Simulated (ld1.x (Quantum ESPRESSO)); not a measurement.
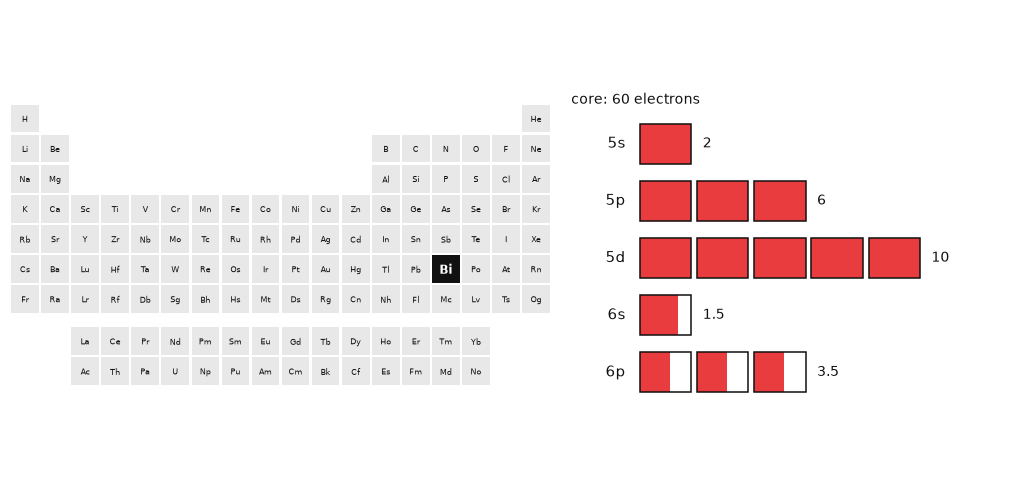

Fig. 1: Left, the place of bismuth in the periodic table; right, the valence shells of the reference configuration: a box for each of the 2l + 1 orbitals, shaded by the share of the shell that is filled, with the electron count at the right.

## Bi: pseudopotential generation (part 1 of 2)

System: bismuth (Bi, Z = 83), core [Kr] 4d10 4f14, reference valence 5s2 5p6 5d10 6s1.5 6p3.5, valence charge 23.
Method: RRKJ potential, PBEsol, scalar-relativistic, made with ld1.x (Quantum ESPRESSO) 7.5.

### Key numbers

- outcome: generated; the pseudo-atom misses its reference levels by up to 1.55 eV (6s, which has no pseudo-wave of its own)
- reference test: the pseudo-atom misses its own reference levels by up to 1.55 eV
- cutoffs needed: 100 Ry and 160 Ry (the cutoffs, on a coarse ladder, from which the occupation-weighted sum of valence levels, in a spherical-Bessel basis at the reference potential, stays within 10 and 1 mRy of its value at 400 Ry); ghost states and empty shells don't enter this sum
- ghost test: no ghost state below the valence levels in the s, p, d, f channels (spherical-Bessel basis up to 400 Ry, 20 bohr box)
- largest excitation error: -1412 meV (all-electron minus pseudo) for 5s1 5p6 5d10 6s2 6p3, out of 7 test configurations
- range over which the phases arctan(r u′/u) at the test radius agree within 0.05 rad (a looser test near the poles than one of phase shifts): s: up to about -2.6 Ry; p: up to about 1.2 Ry; d: over the whole range computed
- hardware: 1 CPU thread, shared host
- wall time: 1.5 s

### Notes

An excitation error of 1412 meV in its own tests makes this a poorly transferable potential.

### The input
```
 &input
   title='Bi', zed=83., rel=1, dft='PBESOL', iswitch=3,
   config='[Xe] 4f14 5d10 6s1.5 6p3.5',
   nld=3, rlderiv=1.55, eminld=-14.0, emaxld=5.0, deld=0.04
 /
 &inputp
   pseudotype=2, tm=.false., lloc=2,
   nlcc=.true., rcore=0.60,
   file_pseudopw='Bi.UPF', file_wfcaegen='ae.wfc', file_wfcncgen='nc.wfc', file_beta='beta', file_chi='chi'
 /
3
5S  1  0   2.00   0.00  1.40  1.40  0.0
5P  2  1   6.00   0.00  1.35  1.35  0.0
5D  3  2  10.00   0.00  1.20  1.20  0.0
 &test
   configts(1)='5s2 5p6 5d10 6s1.5 6p3.5'
 /
```

### Input of the test run
```
 &input
   title='Bi', zed=83., rel=1, dft='PBESOL', iswitch=2,
   config='[Xe] 4f14 5d10 6s1.5 6p3.5'
 /
 &test
   file_pseudo='Bi.UPF', nconf=8,
   configts(1)='5s2 5p6 5d10 6s1.5 6p3.5',
   configts(2)='5s2 5p6 5d10 6s2 6p3',
   configts(3)='5s2 5p6 5d10 6s2 6p2',
   configts(4)='5s2 5p6 5d10 6s2 6p1',
   configts(5)='5s2 5p6 5d9 6s2 6p4',
   configts(6)='5s2 5p6 5d10 6s2 6p2.5',
   configts(7)='5s2 5p6 5d9 6s2 6p3',
   configts(8)='5s1 5p6 5d10 6s2 6p3'
 /
```

Command:
```bash
ld1.x < Bi.in > Bi.out
```

### The program's output
```
     Program LD1 v.7.5
     --------------------------- All-electron run ----------------------------

     Bi
     scalar relativistic calculation

     atomic number is 83.00
     dft =PBESOL   lsd =0 sic =0 latt =0  beta=0.20 tr2=1.0E-14
     Exchange-correlation= PBESOL
                           (   1   4  10   8   0   0   0)
     mesh =1283 r(mesh) = 100.09897 a.u. xmin = -7.00 dx = 0.01250
     1 Ry =  13.60569312 eV, c = 137.03599908

     n l     nl                  e(Ry)          e(Ha)          e(eV)
     1 0     1S 1( 2.00)     -6663.2991     -3331.6496    -90658.8032
     2 0     2S 1( 2.00)     -1197.2770      -598.6385    -16289.7839
     2 1     2P 1( 6.00)     -1024.0587      -512.0293    -13933.0278
     3 0     3S 1( 2.00)      -289.0446      -144.5223     -3932.6526
     3 1     3P 1( 6.00)      -239.5743      -119.7871     -3259.5738
     4 0     4S 1( 2.00)       -66.3674       -33.1837      -902.9740
     4 1     4P 1( 6.00)       -50.1618       -25.0809      -682.4865
     3 2     3D 1(10.00)      -189.9363       -94.9681     -2584.2144
     5 0     5S 1( 2.00)       -11.6640        -5.8320      -158.6974
     5 1     5P 1( 6.00)        -7.1079        -3.5540       -96.7079
     4 2     4D 1(10.00)       -31.6609       -15.8304      -430.7678
     4 3     4F 1(14.00)       -11.2843        -5.6422      -153.5309
     5 2     5D 1(10.00)        -2.0494        -1.0247       -27.8840
     6 0     6S 1( 1.50)        -1.1070        -0.5535       -15.0611
     6 1     6P 1( 3.50)        -0.3632        -0.1816        -4.9419

     final scf error:  4.1E-15 reached in  26 iterations

     Etot =  -43049.773752 Ry,  -21524.886876 Ha, -585722.010685 eV

     Ekin =   48846.469847 Ry,   24423.234923 Ha,  664590.078875 eV
     Encl = -107637.153397 Ry,  -53818.576698 Ha,-1464478.077750 eV
     Eh   =   16518.559162 Ry,    8259.279581 Ha,  224746.446788 eV
     Exc  =    -777.649364 Ry,    -388.824682 Ha,  -10580.458598 eV

     normalization and overlap integrals

     s(1S/1S) =  1.000000  <r> =   0.0158  <r2> =    0.0003  r(max) =   0.0096
     s(2S/2S) =  1.000000  <r> =   0.0665  <r2> =    0.0052  r(max) =   0.0561
     s(2P/2P) =  1.000000  <r> =   0.0606  <r2> =    0.0045  r(max) =   0.0471
     s(3S/3S) =  1.000000  <r> =   0.1716  <r2> =    0.0337  r(max) =   0.1582
     s(3P/3P) =  1.000000  <r> =   0.1738  <r2> =    0.0350  r(max) =   0.1582
     s(4S/4S) =  1.000000  <r> =   0.3771  <r2> =    0.1604  r(max) =   0.3565
     s(4P/4P) =  1.000000  <r> =   0.4027  <r2> =    0.1842  r(max) =   0.3748
     s(3D/3D) =  1.000000  <r> =   0.1575  <r2> =    0.0290  r(max) =   0.1295
     s(5S/5S) =  1.000000  <r> =   0.8305  <r2> =    0.7724  r(max) =   0.7739
     s(5P/5P) =  1.000000  <r> =   0.9477  <r2> =    1.0123  r(max) =   0.8553
     s(4D/4D) =  1.000000  <r> =   0.4226  <r2> =    0.2060  r(max) =   0.3795
     s(4F/4F) =  1.000000  <r> =   0.4410  <r2> =    0.2322  r(max) =   0.3434
     s(5D/5D) =  1.000000  <r> =   1.2325  <r2> =    1.7588  r(max) =   1.0316
     s(6S/6S) =  1.000000  <r> =   2.1571  <r2> =    5.2664  r(max) =   1.8564
     s(6P/6P) =  1.000000  <r> =   2.9954  <r2> =   10.3727  r(max) =   2.4441

     ------------------------ End of All-electron run ------------------------

     --------------------- Generating NC pseudopotential ---------------------

      Generating local pot.: lloc=2, matching radius rcloc =   1.2000

      Computing core charge for nlcc:

       r > 0.60 : true rho core
       r < 0.60 : rho core = a sin(br)/r    a= 110.93  b=   4.38

      Integrated core pseudo-charge :  25.41

      Wfc   5S  rcut= 1.393  Estimated cut-off energy=       70.72 Ry
      This function has    0 nodes for 0 < r <    1.393

      Wfc   5P  rcut= 1.358  Estimated cut-off energy=       99.65 Ry
      This function has    0 nodes for 0 < r <    1.358

     ------------------- End of pseudopotential generation -------------------

     --------------------------- All-electron run ----------------------------

     Bi
     scalar relativistic calculation

     atomic number is 83.00
     dft =PBESOL   lsd =0 sic =0 latt =0  beta=0.20 tr2=1.0E-14
     Exchange-correlation= PBESOL
                           (   1   4  10   8   0   0   0)
     mesh =1283 r(mesh) = 100.09897 a.u. xmin = -7.00 dx = 0.01250
     1 Ry =  13.60569312 eV, c = 137.03599908

     n l     nl                  e(Ry)          e(Ha)          e(eV)
     1 0     1S 1( 2.00)     -6663.2991     -3331.6496    -90658.8032
     2 0     2S 1( 2.00)     -1197.2770      -598.6385    -16289.7839
     2 1     2P 1( 6.00)     -1024.0587      -512.0293    -13933.0278
     3 0     3S 1( 2.00)      -289.0446      -144.5223     -3932.6526
     3 1     3P 1( 6.00)      -239.5743      -119.7871     -3259.5738
     4 0     4S 1( 2.00)       -66.3674       -33.1837      -902.9740
     4 1     4P 1( 6.00)       -50.1618       -25.0809      -682.4865
     3 2     3D 1(10.00)      -189.9363       -94.9681     -2584.2144
     5 0     5S 1( 2.00)       -11.6640        -5.8320      -158.6974
     5 1     5P 1( 6.00)        -7.1079        -3.5540       -96.7079
     4 2     4D 1(10.00)       -31.6609       -15.8304      -430.7678
     4 3     4F 1(14.00)       -11.2843        -5.6422      -153.5309
     5 2     5D 1(10.00)        -2.0494        -1.0247       -27.8840
     6 0     6S 1( 1.50)        -1.1070        -0.5535       -15.0611
     6 1     6P 1( 3.50)        -0.3632        -0.1816        -4.9419

     final scf error:  4.1E-15 reached in  26 iterations

     Etot =  -43049.773752 Ry,  -21524.886876 Ha, -585722.010685 eV

     Ekin =   48846.469847 Ry,   24423.234923 Ha,  664590.078875 eV
     Encl = -107637.153397 Ry,  -53818.576698 Ha,-1464478.077750 eV
     Eh   =   16518.559162 Ry,    8259.279581 Ha,  224746.446788 eV
     Exc  =    -777.649364 Ry,    -388.824682 Ha,  -10580.458598 eV

     normalization and overlap integrals

     s(1S/1S) =  1.000000  <r> =   0.0158  <r2> =    0.0003  r(max) =   0.0096
     s(2S/2S) =  1.000000  <r> =   0.0665  <r2> =    0.0052  r(max) =   0.0561
     s(2P/2P) =  1.000000  <r> =   0.0606  <r2> =    0.0045  r(max) =   0.0471
     s(3S/3S) =  1.000000  <r> =   0.1716  <r2> =    0.0337  r(max) =   0.1582
     s(3P/3P) =  1.000000  <r> =   0.1738  <r2> =    0.0350  r(max) =   0.1582
     s(4S/4S) =  1.000000  <r> =   0.3771  <r2> =    0.1604  r(max) =   0.3565
     s(4P/4P) =  1.000000  <r> =   0.4027  <r2> =    0.1842  r(max) =   0.3748
     s(3D/3D) =  1.000000  <r> =   0.1575  <r2> =    0.0290  r(max) =   0.1295
     s(5S/5S) =  1.000000  <r> =   0.8305  <r2> =    0.7724  r(max) =   0.7739
     s(5P/5P) =  1.000000  <r> =   0.9477  <r2> =    1.0123  r(max) =   0.8553
     s(4D/4D) =  1.000000  <r> =   0.4226  <r2> =    0.2060  r(max) =   0.3795
     s(4F/4F) =  1.000000  <r> =   0.4410  <r2> =    0.2322  r(max) =   0.3434
     s(5D/5D) =  1.000000  <r> =   1.2325  <r2> =    1.7588  r(max) =   1.0316
     s(6S/6S) =  1.000000  <r> =   2.1571  <r2> =    5.2664  r(max) =   1.8564
     s(6P/6P) =  1.000000  <r> =   2.9954  <r2> =   10.3727  r(max) =   2.4441

     ------------------------ End of All-electron run ------------------------

     Computing logarithmic derivative in   1.54872
     Computing logarithmic derivative in   1.54872
     Computing the partial wave expansion
     R is outside the sphere for l=    0 j= 0.00
     R is outside the sphere for l=    1 j= 0.00
       no projector for channel:   2

     ---------------------- Testing the pseudopotential ----------------------

     Bi
     scalar relativistic calculation

     atomic number is 83.00   valence charge is 23.00
     dft =PBESOL   lsd =0 sic =0 latt =0  beta=0.20 tr2=1.0E-14
     mesh =1283 r(mesh) = 100.09897 xmin = -7.00 dx = 0.01250

     n l     nl             e AE (Ry)        e PS (Ry)    De AE-PS (Ry)
     1 0     5S   1( 2.00)      -11.66404      -11.66404       -0.00001
     2 1     5P   1( 6.00)       -7.10790       -7.10790       -0.00000
     3 2     5D   1(10.00)       -2.04944       -2.04945        0.00002
     2 0     6S   1( 1.50)       -1.10697       -0.99287       -0.11410  !
     3 1     6P   1( 3.50)       -0.36322       -0.34256       -0.02067  !

     eps = 8.3E-15  iter = 15

     Etot =  -43049.773752 Ry,  -21524.886876 Ha, -585722.010685 eV
     Etotps =  -510.440959 Ry,    -255.220479 Ha,   -6944.903043 eV

     Ekin =     127.657739 Ry,      63.828869 Ha,    1736.872020 eV
     Encl =    -865.028365 Ry,    -432.514183 Ha,  -11769.310483 eV
     Ehrt =     348.298171 Ry,     174.149085 Ha,    4738.838027 eV
     Ecxc =    -124.158230 Ry,     -62.079115 Ha,   -1689.258780 eV
     (Ecc =     -80.472754 Ry,     -40.236377 Ha,   -1094.887600 eV)
     Epseu=       2.789727 Ry,       1.394864 Ha,      37.956173 eV

     ---------------------- End of pseudopotential test ----------------------
```

### Output of the test run (extracts)
```
     ---------------------- Testing the pseudopotential ----------------------

     Bi
     scalar relativistic calculation

     atomic number is 83.00   valence charge is 23.00
     dft =PBESOL   lsd =0 sic =0 latt =0  beta=0.20 tr2=1.0E-14
     mesh =1283 r(mesh) = 100.09897 xmin = -7.00 dx = 0.01250

     n l     nl             e AE (Ry)        e PS (Ry)    De AE-PS (Ry)
     1 0     5S   1( 2.00)      -11.66404      -11.66404       -0.00001
     2 1     5P   1( 6.00)       -7.10790       -7.10790       -0.00000
     3 2     5D   1(10.00)       -2.04944       -2.04945        0.00002
     2 0     6S   1( 1.50)       -1.10697       -0.99287       -0.11410  !
     3 1     6P   1( 3.50)       -0.36322       -0.34256       -0.02067  !

     eps = 4.5E-16  iter = 14

     Etot =  -43049.773752 Ry,  -21524.886876 Ha, -585722.010685 eV
     Etotps =  -510.440963 Ry,    -255.220482 Ha,   -6944.903100 eV

     Ekin =     127.657735 Ry,      63.828868 Ha,    1736.871974 eV
     Encl =    -865.028369 Ry,    -432.514184 Ha,  -11769.310531 eV
     Ehrt =     348.298174 Ry,     174.149087 Ha,    4738.838067 eV
     Ecxc =    -124.158230 Ry,     -62.079115 Ha,   -1689.258782 eV
     (Ecc =     -80.472754 Ry,     -40.236377 Ha,   -1094.887600 eV)
     Epseu=       2.789727 Ry,       1.394864 Ha,      37.956172 eV

     ---------------------- End of pseudopotential test ----------------------

     ---------------------- Testing the pseudopotential ----------------------

     Bi
     scalar relativistic calculation

     atomic number is 83.00   valence charge is 23.00
     dft =PBESOL   lsd =0 sic =0 latt =0  beta=0.20 tr2=1.0E-14
     mesh =1283 r(mesh) = 100.09897 xmin = -7.00 dx = 0.01250

     n l     nl             e AE (Ry)        e PS (Ry)    De AE-PS (Ry)
     1 0     5S   1( 2.00)      -11.59855      -11.60683        0.00828  !
     2 1     5P   1( 6.00)       -7.04292       -7.05151        0.00858  !
     3 2     5D   1(10.00)       -1.98891       -1.99623        0.00733  !
     2 0     6S   1( 2.00)       -1.06829       -0.95968       -0.10860  !
     3 1     6P   1( 3.00)       -0.33788       -0.32132       -0.01656  !

     eps = 4.5E-15  iter = 20

     Etot =  -43050.142242 Ry,  -21525.071121 Ha, -585727.024246 eV
     Etotps =  -510.763154 Ry,    -255.381577 Ha,   -6949.286738 eV
     dEtot_ae =      -0.368490 Ry
     dEtot_ps =      -0.322191 Ry,   Delta E=      -0.046299 Ry

     Ekin =     127.428002 Ry,      63.714001 Ha,    1733.746291 eV
     Encl =    -866.277557 Ry,    -433.138778 Ha,  -11786.306595 eV
     Ehrt =     349.428214 Ry,     174.714107 Ha,    4754.213049 eV
     Ecxc =    -124.234202 Ry,     -62.117101 Ha,   -1690.292425 eV
     (Ecc =     -80.472754 Ry,     -40.236377 Ha,   -1094.887600 eV)
     Epseu=       2.892388 Ry,       1.446194 Ha,      39.352942 eV

     ---------------------- End of pseudopotential test ----------------------

     ---------------------- Testing the pseudopotential ----------------------

     Bi
     scalar relativistic calculation

     atomic number is 83.00   valence charge is 23.00
     dft =PBESOL   lsd =0 sic =0 latt =0  beta=0.20 tr2=1.0E-14
     mesh =1283 r(mesh) = 100.09897 xmin = -7.00 dx = 0.01250

     n l     nl             e AE (Ry)        e PS (Ry)    De AE-PS (Ry)
     1 0     5S   1( 2.00)      -12.19871      -12.20107        0.00236
     2 1     5P   1( 6.00)       -7.64299       -7.64528        0.00229
     3 2     5D   1(10.00)       -2.58642       -2.58741        0.00098
     2 0     6S   1( 2.00)       -1.63122       -1.51728       -0.11395  !
     3 1     6P   1( 2.00)       -0.84393       -0.83232       -0.01161  !

     eps = 5.7E-15  iter = 20

     Etot =  -43049.558003 Ry,  -21524.779002 Ha, -585719.075275 eV
     Etotps =  -510.193068 Ry,    -255.096534 Ha,   -6941.530318 eV
     dEtot_ae =       0.215749 Ry
     dEtot_ps =       0.247895 Ry,   Delta E=      -0.032146 Ry

     Ekin =     127.035035 Ry,      63.517518 Ha,    1728.399706 eV
     Encl =    -852.748369 Ry,    -426.374184 Ha,  -11602.232613 eV
     Ehrt =     336.292201 Ry,     168.146100 Ha,    4575.488485 eV
     Ecxc =    -123.668973 Ry,     -61.834486 Ha,   -1682.602091 eV
     (Ecc =     -80.472754 Ry,     -40.236377 Ha,   -1094.887600 eV)
     Epseu=       2.897037 Ry,       1.448518 Ha,      39.416196 eV

     ---------------------- End of pseudopotential test ----------------------

     ---------------------- Testing the pseudopotential ----------------------

     Bi
     scalar relativistic calculation

     atomic number is 83.00   valence charge is 23.00
     dft =PBESOL   lsd =0 sic =0 latt =0  beta=0.20 tr2=1.0E-14
     mesh =1283 r(mesh) = 100.09897 xmin = -7.00 dx = 0.01250

     n l     nl             e AE (Ry)        e PS (Ry)    De AE-PS (Ry)
     1 0     5S   1( 2.00)      -12.89274      -12.88678       -0.00596  !
     2 1     5P   1( 6.00)       -8.33647       -8.32981       -0.00666  !
     3 2     5D   1(10.00)       -3.27427       -3.26675       -0.00753  !
     2 0     6S   1( 2.00)       -2.26423       -2.14613       -0.11810  !
     3 1     6P   1( 1.00)       -1.41348       -1.41111       -0.00238

     eps = 7.4E-15  iter = 19

     Etot =  -43048.434196 Ry,  -21524.217098 Ha, -585703.785100 eV
     Etotps =  -509.076109 Ry,    -254.538054 Ha,   -6926.333309 eV
     dEtot_ae =       1.339556 Ry
     dEtot_ps =       1.364854 Ry,   Delta E=      -0.025299 Ry

     Ekin =     126.376375 Ry,      63.188187 Ha,    1719.438172 eV
     Encl =    -837.152135 Ry,    -418.576067 Ha,  -11390.035041 eV
     Ehrt =     321.803754 Ry,     160.901877 Ha,    4378.363129 eV
     Ecxc =    -122.995228 Ry,     -61.497614 Ha,   -1673.435327 eV
     (Ecc =     -80.472754 Ry,     -40.236377 Ha,   -1094.887600 eV)
     Epseu=       2.891125 Ry,       1.445562 Ha,      39.335759 eV

     ---------------------- End of pseudopotential test ----------------------

     ---------------------- Testing the pseudopotential ----------------------

     Bi
     scalar relativistic calculation

     atomic number is 83.00   valence charge is 23.00
     dft =PBESOL   lsd =0 sic =0 latt =0  beta=0.20 tr2=1.0E-14
     mesh =1283 r(mesh) = 100.09897 xmin = -7.00 dx = 0.01250

     n l     nl             e AE (Ry)        e PS (Ry)    De AE-PS (Ry)
     1 0     5S   1( 2.00)      -12.01579      -12.04266        0.02687  !
     2 1     5P   1( 6.00)       -7.43510       -7.46245        0.02736  !
     3 2     5D   1( 9.00)       -2.31341       -2.33729        0.02388  !
     2 0     6S   1( 2.00)       -1.21110       -1.08841       -0.12269  !
     3 1     6P   1( 4.00)       -0.41176       -0.38747       -0.02428  !

     eps = 9.0E-15  iter = 24

     Etot =  -43048.366333 Ry,  -21524.183167 Ha, -585702.861779 eV
     Etotps =  -508.950862 Ry,    -254.475431 Ha,   -6924.629237 eV
     dEtot_ae =       1.407419 Ry
     dEtot_ps =       1.490101 Ry,   Delta E=      -0.082683 Ry

     Ekin =     124.999639 Ry,      62.499820 Ha,    1700.706733 eV
     Encl =    -855.556948 Ry,    -427.778474 Ha,  -11640.445288 eV
     Ehrt =     342.121595 Ry,     171.060797 Ha,    4654.801432 eV
     Ecxc =    -123.647642 Ry,     -61.823821 Ha,   -1682.311869 eV
     (Ecc =     -80.472754 Ry,     -40.236377 Ha,   -1094.887600 eV)
     Epseu=       3.132494 Ry,       1.566247 Ha,      42.619755 eV

     ---------------------- End of pseudopotential test ----------------------
```

(Continued in part 2.)
